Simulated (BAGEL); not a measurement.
**A workflow on CHClF2 (difluorochloromethane)**

Wanted: the energy (singlet CHClF2, HF/6-31+G*), then the energy (doublet [CHClF2]−, CASSCF(3,3)/6-31+G*) of CHClF2. 

The calculation is run with BAGEL 1.2.2.

6 further runs of the same task are left out: 2 that didn't finish, 4 set aside as unsound or not needed.

### Step 1. The system as given

The species is CHClF2 (5 atoms), meant as a singlet with charge 0. SMILES: `FC(F)Cl`. The coordinates come from a PBE0-D4/def2-TZVP relaxation.

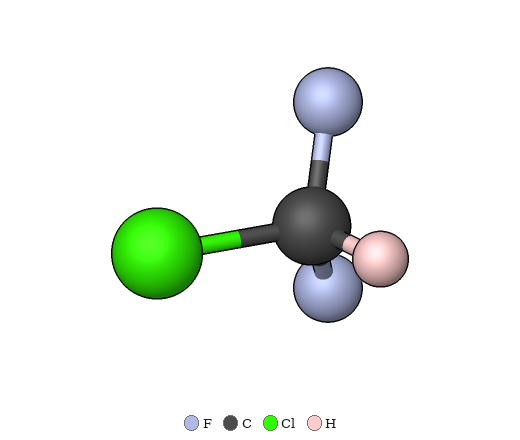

The structure, seen from a chosen angle (fluorine light blue, carbon dark grey, chlorine green, hydrogen pink).

### Step 2. A single-point energy at HF/6-31+G(d) (density fitting with qzvpp-jkfit, spherical functions) (run 1)

File job.json:

```json
{ "bagel": [

{
  "title": "molecule",
  "basis": "6-31+gs.json",
  "df_basis": "qzvpp-jkfit",
  "angstrom": "true",
  "geometry": [
    { "atom": "F", "xyz": [       0.038900,      -0.568100,       1.222300 ] },
    { "atom": "C", "xyz": [       0.109400,       0.023600,       0.028300 ] },
    { "atom": "F", "xyz": [       0.844200,      -0.745900,      -0.776900 ] },
    { "atom": "Cl", "xyz": [      -1.511000,       0.208900,      -0.640800 ] },
    { "atom": "H", "xyz": [       0.568600,       1.007800,       0.125800 ] }
  ]
},

{ "title": "hf" },

{ "title": "print", "file": "orbitals.molden", "orbitals": "true" }

]}
```

The basis set 6-31+G* is read from a file made from the Basis Set Exchange's data (not shown).

Started as:

```bash
$ BAGEL_NUM_THREADS=1 BAGEL job.json > job.out
```

The program printed:

```text
* using 1 threads per process

  ===============================================================
  ===============================================================

  *** Geometry ***

  { "atom" : "F", "xyz" : [      0.073510,     -1.073553,      2.309812 ] },
  { "atom" : "C", "xyz" : [      0.206736,      0.044598,      0.053479 ] },
  { "atom" : "F", "xyz" : [      1.595307,     -1.409547,     -1.468128 ] },
  { "atom" : "Cl", "xyz" : [     -2.855376,      0.394764,     -1.210937 ] },
  { "atom" : "H", "xyz" : [      1.074498,      1.904466,      0.237728 ] },

  Number of auxiliary basis functions:      375

  Since a DF basis is specified, we compute 2- and 3-index integrals:
    o Being stored without compression. Storage requirement is 0.018 GB

  Number of basis functions:       78
  Number of electrons      :       42

    * METHOD: MOLECULE                             0.12

  *** RHF ***

  === Nuclear Repulsion ===
   168.4067449608

      * DIIS with orbital gradients will be used.

  === RHF iteration (6-31+gs.json) ===
      0       -696.48986062          0.02889058           0.04
      1       -696.67802406          0.02082016           0.03
      2       -696.80211898          0.00177883           0.03
      3       -696.80429677          0.00038669           0.03
      4       -696.80440054          0.00013150           0.03
      5       -696.80441961          0.00003623           0.03
      6       -696.80442064          0.00000942           0.03
      7       -696.80442072          0.00000328           0.04
      8       -696.80442073          0.00000160           0.03
      9       -696.80442074          0.00000046           0.03
     10       -696.80442074          0.00000013           0.03
     11       -696.80442074          0.00000005           0.03
     12       -696.80442074          0.00000002           0.03
     13       -696.80442074          0.00000001           0.03
    * SCF iteration converged.

    * Permanent dipole moment:
           (   -0.208016,    -0.651078,    -0.025638) a.u.

    * METHOD: HF                                   0.57

    * METHOD: PRINT                                0.01

  ===============================================================
```

Run time: 0.83 s. Hardware: 1 thread of Arm Neoverse V2, shared host.

### Step 3. The doublet anion: a single-point energy at CASSCF(3,3)/6-31+G(d) (density fitting with qzvpp-jkfit, spherical functions, micro iterations 20, 2 states averaged) (run 2)

File input.json:

```json
{ "bagel" : [

{
  "title" : "molecule",
  "basis" : "6-31+gs.json",
  "df_basis" : "qzvpp-jkfit",
  "angstrom" : "true",
  "geometry" : [
    { "atom" : "F", "xyz" : [    0.038900,   -0.568100,    1.222300 ] },
    { "atom" : "C", "xyz" : [    0.109400,    0.023600,    0.028300 ] },
    { "atom" : "F", "xyz" : [    0.844200,   -0.745900,   -0.776900 ] },
    { "atom" : "Cl", "xyz" : [   -1.511000,    0.208900,   -0.640800 ] },
    { "atom" : "H", "xyz" : [    0.568600,    1.007800,    0.125800 ] }
  ]
},
{ "title" : "hf" },
{
  "title" : "casscf",
  "nstate" : 2,
  "nact" : 3,
  "nclosed" : 20,
  "charge" : -1,
  "nspin" : 1,
  "active" : [9, 22, 33],
  "maxiter" : 200,
  "fci_algorithm" : "knowles",
  "natocc" : "true",
  "maxiter_micro" : 20
},
{ "title" : "print", "file" : "orbitals.molden", "orbitals" : "true" }

]}
```

The basis set 6-31+G* is read from a file made from the Basis Set Exchange's data (not shown).

Started as:

```bash
$ BAGEL_NUM_THREADS=1 BAGEL input.json > input.out
```

The program printed:

```text
* using 1 threads per process

  ===============================================================
  ===============================================================

  *** Geometry ***

  { "atom" : "F", "xyz" : [      0.073510,     -1.073553,      2.309812 ] },
  { "atom" : "C", "xyz" : [      0.206736,      0.044598,      0.053479 ] },
  { "atom" : "F", "xyz" : [      1.595307,     -1.409547,     -1.468128 ] },
  { "atom" : "Cl", "xyz" : [     -2.855376,      0.394764,     -1.210937 ] },
  { "atom" : "H", "xyz" : [      1.074498,      1.904466,      0.237728 ] },

  Number of auxiliary basis functions:      375

  Since a DF basis is specified, we compute 2- and 3-index integrals:
    o Being stored without compression. Storage requirement is 0.018 GB

  Number of basis functions:       78
  Number of electrons      :       42

    * METHOD: MOLECULE                             0.12

  *** RHF ***

  === Nuclear Repulsion ===
   168.4067449608

      * DIIS with orbital gradients will be used.

  === RHF iteration (6-31+gs.json) ===
      0       -696.48986062          0.02889058           0.03
      1       -696.67802406          0.02082016           0.03
      2       -696.80211898          0.00177883           0.03
      3       -696.80429677          0.00038669           0.03
      4       -696.80440054          0.00013150           0.03
      5       -696.80441961          0.00003623           0.03
      6       -696.80442064          0.00000942           0.03
      7       -696.80442072          0.00000328           0.03
      8       -696.80442073          0.00000160           0.03
      9       -696.80442074          0.00000046           0.03
     10       -696.80442074          0.00000013           0.03
     11       -696.80442074          0.00000005           0.03
     12       -696.80442074          0.00000002           0.03
     13       -696.80442074          0.00000001           0.03
    * SCF iteration converged.

    * Permanent dipole moment:
           (   -0.208016,    -0.651078,    -0.025638) a.u.

    * METHOD: HF                                   0.56

  ---------------------------
      CASSCF calculation
  ---------------------------

    ==== Active orbitals : =====
         Orbital 9
         Orbital 22
         Orbital 33
    ============================

    * nstate   :      2
    * nclosed  :     20
    * nact     :      3
    * nvirt    :     55
  === CASSCF iteration (6-31+gs.json) ===

    * Using the second-order algorithm

      0  0      -696.72931495     1.14e-02      0.01
      0  1      -696.46938949     0.00e+00      0.01

      1  0      -696.72290990     2.95e-03      0.21
      1  1      -696.50360810     0.00e+00      0.21

      2  0      -696.72556355     4.21e-04      0.20
      2  1      -696.50407261     0.00e+00      0.20

      3  0      -696.72730745     1.52e-04      0.18
      3  1      -696.50399839     0.00e+00      0.18

      4  0      -696.72814883     1.75e-04      0.17
      4  1      -696.50504194     0.00e+00      0.17

      5  0      -696.72823219     4.69e-05      0.19
      5  1      -696.50517915     0.00e+00      0.19

      6  0      -696.72823740     8.32e-06      0.20
      6  1      -696.50518084     0.00e+00      0.20

      7  0      -696.72823693     1.57e-06      0.20
      7  1      -696.50518156     0.00e+00      0.20

      8  0      -696.72823686     3.02e-07      0.20
      8  1      -696.50518163     0.00e+00      0.20

      9  0      -696.72823686     7.81e-08      0.21
      9  1      -696.50518163     0.00e+00      0.21

     10  0      -696.72823687     5.73e-08      0.22
     10  1      -696.50518162     0.00e+00      0.22

     11  0      -696.72823688     5.76e-08      0.20
     11  1      -696.50518161     0.00e+00      0.20

     12  0      -696.72823689     5.89e-08      0.20
     12  1      -696.50518160     0.00e+00      0.20

     13  0      -696.72823690     6.01e-08      0.20
     13  1      -696.50518159     0.00e+00      0.20
[... 677 further lines ...]

    183  0      -696.72828522     2.03e-07      0.27
    183  1      -696.50513414     0.00e+00      0.27

    184  0      -696.72828562     1.98e-07      0.27
    184  1      -696.50513374     0.00e+00      0.27

    185  0      -696.72828600     1.92e-07      0.27
    185  1      -696.50513336     0.00e+00      0.27

    186  0      -696.72828638     1.87e-07      0.27
    186  1      -696.50513298     0.00e+00      0.27

    187  0      -696.72828675     1.81e-07      0.27
    187  1      -696.50513261     0.00e+00      0.27

    188  0      -696.72828711     1.76e-07      0.28
    188  1      -696.50513226     0.00e+00      0.28

    189  0      -696.72828746     1.71e-07      0.27
    189  1      -696.50513191     0.00e+00      0.27

    190  0      -696.72828780     1.66e-07      0.27
    190  1      -696.50513157     0.00e+00      0.27

    191  0      -696.72828813     1.61e-07      0.27
    191  1      -696.50513124     0.00e+00      0.27

[... 10 lines of this table left out ...]
    195  1      -696.50513001     0.00e+00      0.28

    196  0      -696.72828965     1.37e-07      0.28
    196  1      -696.50512973     0.00e+00      0.28

    197  0      -696.72828993     1.33e-07      0.28
    197  1      -696.50512945     0.00e+00      0.28

    198  0      -696.72829020     1.29e-07      0.27
    198  1      -696.50512918     0.00e+00      0.27

    199  0      -696.72829046     1.25e-07      0.28
    199  1      -696.50512892     0.00e+00      0.28

  ERROR: EXCEPTION RAISED:  Max iteration reached during the second-order optimization.
```

It took 47 s on 1 thread of Arm Neoverse V2, shared host.

No converged result was reached.

### Step 4. Results

| quantity | value |
| --- | --- |
| run 1, HF/6-31+G*: total energy | -696.80442 Eh |
| run 1, HF/6-31+G*: dipole moment | 1.74 D |
| run 1, HF/6-31+G*: HOMO energy | -13.23 eV |
| run 1, HF/6-31+G*: LUMO energy | 2.05 eV |
| run 1, HF/6-31+G*: HOMO–LUMO gap | 15.28 eV |
| doublet anion | no result (not converged) |

What this shows: 1 of the 2 runs did not end normally.
